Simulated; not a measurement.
# Run report: BSiH6ClO2, molecular dynamics (part 1 of 5)

System: BSiH6ClO2.
Method: RKS PBE-D4/def2-SVP.

It belongs to a series of runs on one base structure; here: dynamics from the highest image of the converged band. Figures and captions count atoms from 1; the log counts them from 0 in places.

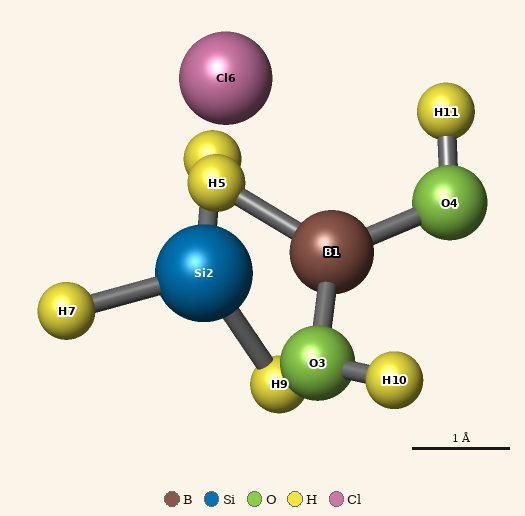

The starting structure (ball-and-stick view, seen at a tilt; atoms are numbered from 1 in the order of the input). Bond lengths as drawn: B–H 1.41 Å, B–O 1.37 to 1.38 Å, H–O 0.97 to 0.98 Å and H–Si 1.50 Å.

**Input file**
```yaml
crystal:
  periodic: [false, false, false]
  atoms:
    - { symbol: B, position_ang: [-0.658614, 0.34243, -0.147247] }
    - { symbol: Si, position_ang: [1.234933, -0.817265, -0.125053] }
    - { symbol: O, position_ang: [-0.764774, 0.851068, -1.410251] }
    - { symbol: O, position_ang: [-1.678125, -0.338543, 0.476542] }
    - { symbol: H, position_ang: [0.516145, 0.724951, 0.540783] }
    - { symbol: Cl, position_ang: [-0.060063, 2.023009, 1.405154] }
    - { symbol: H, position_ang: [2.482556, -0.145014, -0.616486] }
    - { symbol: H, position_ang: [1.466567, -1.478253, 1.20242] }
    - { symbol: H, position_ang: [0.738692, -1.81503, -1.132155] }
    - { symbol: H, position_ang: [-1.699979, 1.013867, -1.638683] }
    - { symbol: H, position_ang: [-1.577339, -0.361418, 1.444978] }
basis:
  gaussian: { orbitals: def2-SVP }
hamiltonian:
  xc: pbe
  dispersion: d4
md:
  timestep: 0.5
  n_steps: 200
  ensemble: nve
  temperature: 100.0
  initial_velocities: maxwell_boltzmann
  seed: 7544
```

Hardware: 2 threads of AMD EPYC (Zen 4), 64 GiB of memory available, shared host.

Launched with:
```bash
dft run input.yaml --threads 2 --pin off --max-ram 3072MiB --backend cpu --events-out ev --progress --plain --runs-dir out
```

**Output**
```
Engine: dft, x86_64-unknown-linux-gnu
Functional definition: PBE
  parameter kappa = 0.804
  parameter beta = 0.06672455060314922
  exchange = pbe_x(kappa = kappa, mu = beta*pi^2/3)
  correlation = pbe_c(beta = beta)
1179 factors; their error is unknown
mean field evaluation 1: about -25237.1029 eV, gradient 6.7e1 eV
mean field evaluation 2: about -25202.7975 eV, gradient 1.4e2 eV
mean field evaluation 4: about -25244.9518 eV, gradient 7.5e0 eV
mean field evaluation 8: about -25245.1287 eV, gradient 1.9e-1 eV
mean field evaluation 16: about -25245.0636 eV, gradient 3.0e-4 eV
mean field -25245.06355255 eV, -927.7389738377 hartree, gradient 2.6e-5 eV, S^2 0.000000; 0 other end points of the search recorded, 0 dependent functions left out
the calculation of the forces begins
reference -25245.06358648 eV, -927.7389750843 hartree; 29, 29 occupied and 79, 79 virtual orbitals, 1179 factors
md step     0: t =     0.00 fs  T =   100.0 K  F+E_penalty+E_count = -25245.31137791 eV  E_kin = 0.116334 eV  conserved = -25245.19504391 eV  (27 SCF iters)
these checks for a lower state are left out or cut short: starts, cluster_reference, orbital_swaps, neighbouring_geometries, increment
1179 factors; their error is unknown
mean field -25245.06053779 eV, -927.7388630470 hartree, gradient 8.1e-6 eV, S^2 0.000000; 0 other end points of the search recorded, 0 dependent functions left out
the calculation of the forces begins
reference -25245.06057166 eV, -927.7388642920 hartree; 29, 29 occupied and 79, 79 virtual orbitals, 1179 factors
md step     1: t =     0.50 fs  T =    97.5 K  F+E_penalty+E_count = -25245.30841471 eV  E_kin = 0.113441 eV  conserved = -25245.19497382 eV  (31 SCF iters)
[... from here on the SCF iterations and repeated set-up lines of each step are left out, up to the last step ...]
md step     2: t =     1.00 fs  T =    91.1 K  F+E_penalty+E_count = -25245.30070598 eV  E_kin = 0.105939 eV  conserved = -25245.19476685 eV  (31 SCF iters)
md step     3: t =     1.50 fs  T =    83.3 K  F+E_penalty+E_count = -25245.29146648 eV  E_kin = 0.096942 eV  conserved = -25245.19452439 eV  (31 SCF iters)
md step     4: t =     2.00 fs  T =    77.4 K  F+E_penalty+E_count = -25245.28441363 eV  E_kin = 0.090030 eV  conserved = -25245.19438387 eV  (32 SCF iters)
md step     5: t =     2.50 fs  T =    75.0 K  F+E_penalty+E_count = -25245.28169503 eV  E_kin = 0.087269 eV  conserved = -25245.19442610 eV  (32 SCF iters)
md step     6: t =     3.00 fs  T =    75.7 K  F+E_penalty+E_count = -25245.28268423 eV  E_kin = 0.088070 eV  conserved = -25245.19461408 eV  (31 SCF iters)
md step     7: t =     3.50 fs  T =    77.1 K  F+E_penalty+E_count = -25245.28452416 eV  E_kin = 0.089700 eV  conserved = -25245.19482423 eV  (31 SCF iters)
md step     8: t =     4.00 fs  T =    76.5 K  F+E_penalty+E_count = -25245.28397646 eV  E_kin = 0.089040 eV  conserved = -25245.19493612 eV  (31 SCF iters)
md step     9: t =     4.50 fs  T =    72.5 K  F+E_penalty+E_count = -25245.27925951 eV  E_kin = 0.084357 eV  conserved = -25245.19490223 eV  (31 SCF iters)
md step    10: t =     5.00 fs  T =    65.4 K  F+E_penalty+E_count = -25245.27082568 eV  E_kin = 0.076072 eV  conserved = -25245.19475376 eV  (31 SCF iters)
md step    11: t =     5.50 fs  T =    57.1 K  F+E_penalty+E_count = -25245.26093390 eV  E_kin = 0.066370 eV  conserved = -25245.19456432 eV  (31 SCF iters)
md step    12: t =     6.00 fs  T =    50.0 K  F+E_penalty+E_count = -25245.25252474 eV  E_kin = 0.058115 eV  conserved = -25245.19441003 eV  (31 SCF iters)
md step    13: t =     6.50 fs  T =    46.1 K  F+E_penalty+E_count = -25245.24801515 eV  E_kin = 0.053670 eV  conserved = -25245.19434513 eV  (31 SCF iters)
md step    14: t =     7.00 fs  T =    46.4 K  F+E_penalty+E_count = -25245.24842706 eV  E_kin = 0.054037 eV  conserved = -25245.19439054 eV  (32 SCF iters)
md step    15: t =     7.50 fs  T =    50.3 K  F+E_penalty+E_count = -25245.25304440 eV  E_kin = 0.058512 eV  conserved = -25245.19453201 eV  (32 SCF iters)
md step    16: t =     8.00 fs  T =    55.8 K  F+E_penalty+E_count = -25245.25964914 eV  E_kin = 0.064928 eV  conserved = -25245.19472081 eV  (32 SCF iters)
md step    17: t =     8.50 fs  T =    60.5 K  F+E_penalty+E_count = -25245.26530874 eV  E_kin = 0.070426 eV  conserved = -25245.19488250 eV  (29 SCF iters)
md step    18: t =     9.00 fs  T =    62.4 K  F+E_penalty+E_count = -25245.26756070 eV  E_kin = 0.072623 eV  conserved = -25245.19493811 eV  (32 SCF iters)
md step    19: t =     9.50 fs  T =    60.8 K  F+E_penalty+E_count = -25245.26562971 eV  E_kin = 0.070787 eV  conserved = -25245.19484309 eV  (32 SCF iters)
md step    20: t =    10.00 fs  T =    57.1 K  F+E_penalty+E_count = -25245.26107523 eV  E_kin = 0.066450 eV  conserved = -25245.19462564 eV  (32 SCF iters)
md step    21: t =    10.50 fs  T =    54.1 K  F+E_penalty+E_count = -25245.25729191 eV  E_kin = 0.062896 eV  conserved = -25245.19439589 eV  (32 SCF iters)
md step    22: t =    11.00 fs  T =    54.6 K  F+E_penalty+E_count = -25245.25781093 eV  E_kin = 0.063523 eV  conserved = -25245.19428809 eV  (32 SCF iters)
md step    23: t =    11.50 fs  T =    60.1 K  F+E_penalty+E_count = -25245.26428080 eV  E_kin = 0.069914 eV  conserved = -25245.19436680 eV  (32 SCF iters)
md step    24: t =    12.00 fs  T =    69.6 K  F+E_penalty+E_count = -25245.27549478 eV  E_kin = 0.080915 eV  conserved = -25245.19457941 eV  (31 SCF iters)
md step    25: t =    12.50 fs  T =    80.3 K  F+E_penalty+E_count = -25245.28817888 eV  E_kin = 0.093382 eV  conserved = -25245.19479642 eV  (32 SCF iters)
md step    26: t =    13.00 fs  T =    89.4 K  F+E_penalty+E_count = -25245.29894320 eV  E_kin = 0.104040 eV  conserved = -25245.19490319 eV  (32 SCF iters)
md step    27: t =    13.50 fs  T =    95.6 K  F+E_penalty+E_count = -25245.30605001 eV  E_kin = 0.111189 eV  conserved = -25245.19486137 eV  (32 SCF iters)
md step    28: t =    14.00 fs  T =    99.1 K  F+E_penalty+E_count = -25245.31005211 eV  E_kin = 0.115342 eV  conserved = -25245.19471021 eV  (32 SCF iters)
md step    29: t =    14.50 fs  T =   102.1 K  F+E_penalty+E_count = -25245.31324730 eV  E_kin = 0.118721 eV  conserved = -25245.19452587 eV  (31 SCF iters)
md step    30: t =    15.00 fs  T =   106.7 K  F+E_penalty+E_count = -25245.31849976 eV  E_kin = 0.124113 eV  conserved = -25245.19438650 eV  (31 SCF iters)
md step    31: t =    15.50 fs  T =   114.9 K  F+E_penalty+E_count = -25245.32801576 eV  E_kin = 0.133671 eV  conserved = -25245.19434516 eV  (31 SCF iters)
md step    32: t =    16.00 fs  T =   127.3 K  F+E_penalty+E_count = -25245.34248181 eV  E_kin = 0.148060 eV  conserved = -25245.19442190 eV  (31 SCF iters)
md step    33: t =    16.50 fs  T =   142.8 K  F+E_penalty+E_count = -25245.36074297 eV  E_kin = 0.166143 eV  conserved = -25245.19460005 eV  (30 SCF iters)
md step    34: t =    17.00 fs  T =   159.2 K  F+E_penalty+E_count = -25245.38008626 eV  E_kin = 0.185260 eV  conserved = -25245.19482591 eV  (30 SCF iters, 3 dispersion substeps)
md step    35: t =    17.50 fs  T =   173.7 K  F+E_penalty+E_count = -25245.39710984 eV  E_kin = 0.202091 eV  conserved = -25245.19501900 eV  (30 SCF iters, 3 dispersion substeps)
md step    36: t =    18.00 fs  T =   183.9 K  F+E_penalty+E_count = -25245.40900464 eV  E_kin = 0.213909 eV  conserved = -25245.19509524 eV  (29 SCF iters, 3 dispersion substeps)
md step    37: t =    18.50 fs  T =   189.0 K  F+E_penalty+E_count = -25245.41483571 eV  E_kin = 0.219824 eV  conserved = -25245.19501144 eV  (30 SCF iters, 3 dispersion substeps)
md step    38: t =    19.00 fs  T =   190.3 K  F+E_penalty+E_count = -25245.41615563 eV  E_kin = 0.221351 eV  conserved = -25245.19480491 eV  (30 SCF iters, 3 dispersion substeps)
md step    39: t =    19.50 fs  T =   190.6 K  F+E_penalty+E_count = -25245.41637413 eV  E_kin = 0.221783 eV  conserved = -25245.19459106 eV  (30 SCF iters, 3 dispersion substeps)
md step    40: t =    20.00 fs  T =   193.0 K  F+E_penalty+E_count = -25245.41897908 eV  E_kin = 0.224485 eV  conserved = -25245.19449387 eV  (30 SCF iters, 3 dispersion substeps)
md step    41: t =    20.50 fs  T =   198.7 K  F+E_penalty+E_count = -25245.42566501 eV  E_kin = 0.231111 eV  conserved = -25245.19455390 eV  (30 SCF iters, 3 dispersion substeps)
md step    42: t =    21.00 fs  T =   207.2 K  F+E_penalty+E_count = -25245.43571166 eV  E_kin = 0.241011 eV  conserved = -25245.19470036 eV  (30 SCF iters, 3 dispersion substeps)
md step    43: t =    21.50 fs  T =   216.8 K  F+E_penalty+E_count = -25245.44701672 eV  E_kin = 0.252202 eV  conserved = -25245.19481513 eV  (30 SCF iters, 3 dispersion substeps)
md step    44: t =    22.00 fs  T =   226.1 K  F+E_penalty+E_count = -25245.45785283 eV  E_kin = 0.263026 eV  conserved = -25245.19482633 eV  (31 SCF iters, 3 dispersion substeps)
md step    45: t =    22.50 fs  T =   234.9 K  F+E_penalty+E_count = -25245.46800523 eV  E_kin = 0.273262 eV  conserved = -25245.19474348 eV  (30 SCF iters, 3 dispersion substeps)
md step    46: t =    23.00 fs  T =   244.2 K  F+E_penalty+E_count = -25245.47870286 eV  E_kin = 0.284074 eV  conserved = -25245.19462860 eV  (30 SCF iters, 3 dispersion substeps)
md step    47: t =    23.50 fs  T =   255.4 K  F+E_penalty+E_count = -25245.49170017 eV  E_kin = 0.297149 eV  conserved = -25245.19455142 eV  (31 SCF iters, 3 dispersion substeps)
md step    48: t =    24.00 fs  T =   269.6 K  F+E_penalty+E_count = -25245.50820928 eV  E_kin = 0.313656 eV  conserved = -25245.19455316 eV  (31 SCF iters, 3 dispersion substeps)
md step    49: t =    24.50 fs  T =   286.7 K  F+E_penalty+E_count = -25245.52820503 eV  E_kin = 0.333561 eV  conserved = -25245.19464408 eV  (30 SCF iters, 3 dispersion substeps)
md step    50: t =    25.00 fs  T =   305.5 K  F+E_penalty+E_count = -25245.55023793 eV  E_kin = 0.355432 eV  conserved = -25245.19480586 eV  (31 SCF iters, 3 dispersion substeps)
md step    51: t =    25.50 fs  T =   323.8 K  F+E_penalty+E_count = -25245.57171837 eV  E_kin = 0.376722 eV  conserved = -25245.19499664 eV  (31 SCF iters, 3 dispersion substeps)
md step    52: t =    26.00 fs  T =   339.1 K  F+E_penalty+E_count = -25245.58959787 eV  E_kin = 0.394443 eV  conserved = -25245.19515465 eV  (31 SCF iters, 3 dispersion substeps)
md step    53: t =    26.50 fs  T =   349.1 K  F+E_penalty+E_count = -25245.60137646 eV  E_kin = 0.406169 eV  conserved = -25245.19520774 eV  (31 SCF iters, 3 dispersion substeps)
md step    54: t =    27.00 fs  T =   353.4 K  F+E_penalty+E_count = -25245.60624464 eV  E_kin = 0.411145 eV  conserved = -25245.19510012 eV  (31 SCF iters, 3 dispersion substeps)
md step    55: t =    27.50 fs  T =   353.4 K  F+E_penalty+E_count = -25245.60591098 eV  E_kin = 0.411075 eV  conserved = -25245.19483626 eV  (31 SCF iters, 3 dispersion substeps)
md step    56: t =    28.00 fs  T =   352.4 K  F+E_penalty+E_count = -25245.60447805 eV  E_kin = 0.409971 eV  conserved = -25245.19450730 eV  (29 SCF iters, 3 dispersion substeps)
md step    57: t =    28.50 fs  T =   354.8 K  F+E_penalty+E_count = -25245.60700891 eV  E_kin = 0.412747 eV  conserved = -25245.19426184 eV  (30 SCF iters, 3 dispersion substeps)
md step    58: t =    29.00 fs  T =   363.7 K  F+E_penalty+E_count = -25245.61727202 eV  E_kin = 0.423055 eV  conserved = -25245.19421671 eV  (30 SCF iters, 3 dispersion substeps)
md step    59: t =    29.50 fs  T =   379.6 K  F+E_penalty+E_count = -25245.63598810 eV  E_kin = 0.441611 eV  conserved = -25245.19437682 eV  (30 SCF iters, 3 dispersion substeps)
md step    60: t =    30.00 fs  T =   400.7 K  F+E_penalty+E_count = -25245.66074980 eV  E_kin = 0.466112 eV  conserved = -25245.19463785 eV  (30 SCF iters, 3 dispersion substeps)
md step    61: t =    30.50 fs  T =   423.5 K  F+E_penalty+E_count = -25245.68756734 eV  E_kin = 0.492696 eV  conserved = -25245.19487098 eV  (30 SCF iters, 3 dispersion substeps)
md step    62: t =    31.00 fs  T =   445.1 K  F+E_penalty+E_count = -25245.71283874 eV  E_kin = 0.517837 eV  conserved = -25245.19500189 eV  (30 SCF iters, 3 dispersion substeps)
md step    63: t =    31.50 fs  T =   463.8 K  F+E_penalty+E_count = -25245.73453958 eV  E_kin = 0.539508 eV  conserved = -25245.19503182 eV  (30 SCF iters, 3 dispersion substeps)
md step    64: t =    32.00 fs  T =   479.0 K  F+E_penalty+E_count = -25245.75227250 eV  E_kin = 0.557267 eV  conserved = -25245.19500597 eV  (29 SCF iters, 3 dispersion substeps)
md step    65: t =    32.50 fs  T =   491.4 K  F+E_penalty+E_count = -25245.76660965 eV  E_kin = 0.571640 eV  conserved = -25245.19496940 eV  (29 SCF iters, 3 dispersion substeps)
md step    66: t =    33.00 fs  T =   501.5 K  F+E_penalty+E_count = -25245.77838331 eV  E_kin = 0.583443 eV  conserved = -25245.19493983 eV  (29 SCF iters, 3 dispersion substeps)
md step    67: t =    33.50 fs  T =   510.1 K  F+E_penalty+E_count = -25245.78834848 eV  E_kin = 0.593440 eV  conserved = -25245.19490820 eV  (29 SCF iters, 3 dispersion substeps)
md step    68: t =    34.00 fs  T =   517.8 K  F+E_penalty+E_count = -25245.79724853 eV  E_kin = 0.602391 eV  conserved = -25245.19485756 eV  (29 SCF iters, 3 dispersion substeps)
md step    69: t =    34.50 fs  T =   525.4 K  F+E_penalty+E_count = -25245.80601547 eV  E_kin = 0.611228 eV  conserved = -25245.19478702 eV  (28 SCF iters, 3 dispersion substeps)
md step    70: t =    35.00 fs  T =   533.8 K  F+E_penalty+E_count = -25245.81576510 eV  E_kin = 0.621044 eV  conserved = -25245.19472087 eV  (28 SCF iters, 3 dispersion substeps)
md step    71: t =    35.50 fs  T =   543.9 K  F+E_penalty+E_count = -25245.82747366 eV  E_kin = 0.632785 eV  conserved = -25245.19468884 eV  (29 SCF iters, 3 dispersion substeps)
md step    72: t =    36.00 fs  T =   556.1 K  F+E_penalty+E_count = -25245.84158886 eV  E_kin = 0.646888 eV  conserved = -25245.19470049 eV  (29 SCF iters, 3 dispersion substeps)
md step    73: t =    36.50 fs  T =   570.1 K  F+E_penalty+E_count = -25245.85791507 eV  E_kin = 0.663171 eV  conserved = -25245.19474393 eV  (29 SCF iters, 3 dispersion substeps)
md step    74: t =    37.00 fs  T =   585.3 K  F+E_penalty+E_count = -25245.87576115 eV  E_kin = 0.680947 eV  conserved = -25245.19481399 eV  (29 SCF iters, 3 dispersion substeps)
md step    75: t =    37.50 fs  T =   600.9 K  F+E_penalty+E_count = -25245.89397074 eV  E_kin = 0.699044 eV  conserved = -25245.19492706 eV  (29 SCF iters, 3 dispersion substeps)
md step    76: t =    38.00 fs  T =   615.1 K  F+E_penalty+E_count = -25245.91068506 eV  E_kin = 0.715596 eV  conserved = -25245.19508954 eV  (28 SCF iters, 3 dispersion substeps)
md step    77: t =    38.50 fs  T =   625.8 K  F+E_penalty+E_count = -25245.92330756 eV  E_kin = 0.728050 eV  conserved = -25245.19525715 eV  (29 SCF iters, 3 dispersion substeps)
md step    78: t =    39.00 fs  T =   630.8 K  F+E_penalty+E_count = -25245.92921294 eV  E_kin = 0.733866 eV  conserved = -25245.19534696 eV  (29 SCF iters, 3 dispersion substeps)
md step    79: t =    39.50 fs  T =   629.0 K  F+E_penalty+E_count = -25245.92701263 eV  E_kin = 0.731719 eV  conserved = -25245.19529386 eV  (29 SCF iters, 3 dispersion substeps)
md step    80: t =    40.00 fs  T =   621.0 K  F+E_penalty+E_count = -25245.91755252 eV  E_kin = 0.722458 eV  conserved = -25245.19509468 eV  (29 SCF iters, 3 dispersion substeps)
md step    81: t =    40.50 fs  T =   609.6 K  F+E_penalty+E_count = -25245.90398104 eV  E_kin = 0.709175 eV  conserved = -25245.19480636 eV  (30 SCF iters, 3 dispersion substeps)
md step    82: t =    41.00 fs  T =   598.6 K  F+E_penalty+E_count = -25245.89087919 eV  E_kin = 0.696364 eV  conserved = -25245.19451489 eV  (29 SCF iters, 3 dispersion substeps)
md step    83: t =    41.50 fs  T =   591.9 K  F+E_penalty+E_count = -25245.88290590 eV  E_kin = 0.688603 eV  conserved = -25245.19430265 eV  (29 SCF iters, 3 dispersion substeps)
md step    84: t =    42.00 fs  T =   592.5 K  F+E_penalty+E_count = -25245.88346840 eV  E_kin = 0.689239 eV  conserved = -25245.19422927 eV  (29 SCF iters, 3 dispersion substeps)
md step    85: t =    42.50 fs  T =   601.2 K  F+E_penalty+E_count = -25245.89375449 eV  E_kin = 0.699434 eV  conserved = -25245.19432078 eV  (29 SCF iters, 3 dispersion substeps)
md step    86: t =    43.00 fs  T =   617.0 K  F+E_penalty+E_count = -25245.91230875 eV  E_kin = 0.717743 eV  conserved = -25245.19456525 eV  (29 SCF iters, 3 dispersion substeps)
md step    87: t =    43.50 fs  T =   636.4 K  F+E_penalty+E_count = -25245.93524506 eV  E_kin = 0.740337 eV  conserved = -25245.19490798 eV  (29 SCF iters, 3 dispersion substeps)
md step    88: t =    44.00 fs  T =   654.9 K  F+E_penalty+E_count = -25245.95714965 eV  E_kin = 0.761896 eV  conserved = -25245.19525398 eV  (29 SCF iters, 3 dispersion substeps)
md step    89: t =    44.50 fs  T =   668.0 K  F+E_penalty+E_count = -25245.97261086 eV  E_kin = 0.777125 eV  conserved = -25245.19548551 eV  (29 SCF iters, 3 dispersion substeps)
md step    90: t =    45.00 fs  T =   672.7 K  F+E_penalty+E_count = -25245.97805808 eV  E_kin = 0.782554 eV  conserved = -25245.19550361 eV  (30 SCF iters, 3 dispersion substeps)
md step    91: t =    45.50 fs  T =   668.7 K  F+E_penalty+E_count = -25245.97324560 eV  E_kin = 0.777961 eV  conserved = -25245.19528436 eV  (29 SCF iters, 3 dispersion substeps)
md step    92: t =    46.00 fs  T =   659.0 K  F+E_penalty+E_count = -25245.96155171 eV  E_kin = 0.766640 eV  conserved = -25245.19491130 eV  (30 SCF iters, 3 dispersion substeps)
md step    93: t =    46.50 fs  T =   648.2 K  F+E_penalty+E_count = -25245.94865130 eV  E_kin = 0.754105 eV  conserved = -25245.19454672 eV  (29 SCF iters, 3 dispersion substeps)
md step    94: t =    47.00 fs  T =   641.0 K  F+E_penalty+E_count = -25245.94003854 eV  E_kin = 0.745692 eV  conserved = -25245.19434652 eV  (29 SCF iters, 3 dispersion substeps)
md step    95: t =    47.50 fs  T =   639.8 K  F+E_penalty+E_count = -25245.93867423 eV  E_kin = 0.744293 eV  conserved = -25245.19438114 eV  (28 SCF iters, 3 dispersion substeps)
md step    96: t =    48.00 fs  T =   644.1 K  F+E_penalty+E_count = -25245.94394904 eV  E_kin = 0.749339 eV  conserved = -25245.19461005 eV  (28 SCF iters, 3 dispersion substeps)
md step    97: t =    48.50 fs  T =   651.1 K  F+E_penalty+E_count = -25245.95231527 eV  E_kin = 0.757397 eV  conserved = -25245.19491840 eV  (30 SCF iters, 3 dispersion substeps)
md step    98: t =    49.00 fs  T =   656.6 K  F+E_penalty+E_count = -25245.95905008 eV  E_kin = 0.763873 eV  conserved = -25245.19517719 eV  (31 SCF iters, 3 dispersion substeps)
md step    99: t =    49.50 fs  T =   657.5 K  F+E_penalty+E_count = -25245.96022410 eV  E_kin = 0.764926 eV  conserved = -25245.19529860 eV  (30 SCF iters, 3 dispersion substeps)
md step   100: t =    50.00 fs  T =   652.2 K  F+E_penalty+E_count = -25245.95403386 eV  E_kin = 0.758769 eV  conserved = -25245.19526456 eV  (30 SCF iters, 3 dispersion substeps)
md step   101: t =    50.50 fs  T =   641.2 K  F+E_penalty+E_count = -25245.94107072 eV  E_kin = 0.745951 eV  conserved = -25245.19511970 eV  (29 SCF iters, 3 dispersion substeps)
md step   102: t =    51.00 fs  T =   626.4 K  F+E_penalty+E_count = -25245.92362862 eV  E_kin = 0.728686 eV  conserved = -25245.19494226 eV  (29 SCF iters, 3 dispersion substeps)
md step   103: t =    51.50 fs  T =   610.1 K  F+E_penalty+E_count = -25245.90451855 eV  E_kin = 0.709714 eV  conserved = -25245.19480410 eV  (29 SCF iters, 3 dispersion substeps)
md step   104: t =    52.00 fs  T =   594.2 K  F+E_penalty+E_count = -25245.88596692 eV  E_kin = 0.691225 eV  conserved = -25245.19474172 eV  (30 SCF iters, 3 dispersion substeps)
```

The PBE-D4/def2-SVP dynamics run behind this (11 atoms in its input) needed 3.9 min (wall time) on 2 threads of AMD EPYC 9R14 (Zen 4). The machine was shared with other jobs. The program was a development build.
